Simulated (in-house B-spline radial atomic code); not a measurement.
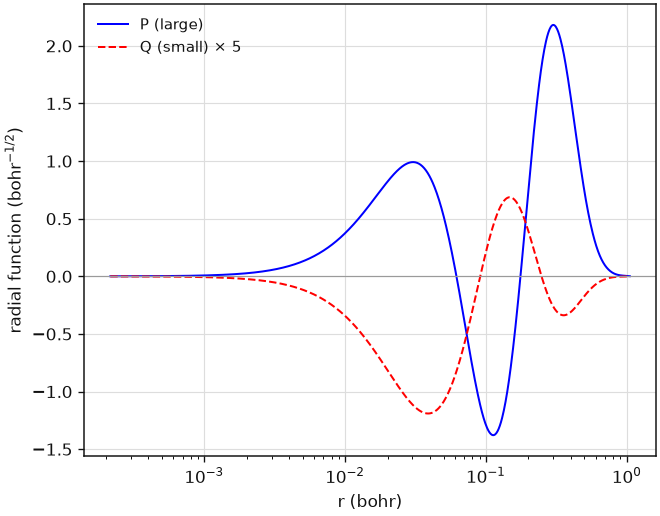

System: the neptunium ion Np⁶⁰⁺, configuration [Ar] 3d9 4s2 4p4 (3d3/2: 4, 3d5/2: 5, 4p1/2: 1.3333, 4p3/2: 2.6667). All numbers are computed, not measured: Dirac-Hartree-Fock, average of configuration, Fermi nucleus, basis-set limit (an in-house B-spline radial code).

The plot shows the large and small radial components of the 4p3/2 spinor.

Describe it and give its main numbers.

Answer. The spinor has κ = −2: the large component has l = 1 and 2 radial nodes (r = 0.0617 and 0.176 bohr), the small one has l = 2. The small component carries 0.45 % of the norm; ⟨r⟩ = 0.301 bohr and the eigenvalue is −3974 eV.

The run behind this took 0.42 s of wall time on one thread (processor not recorded).
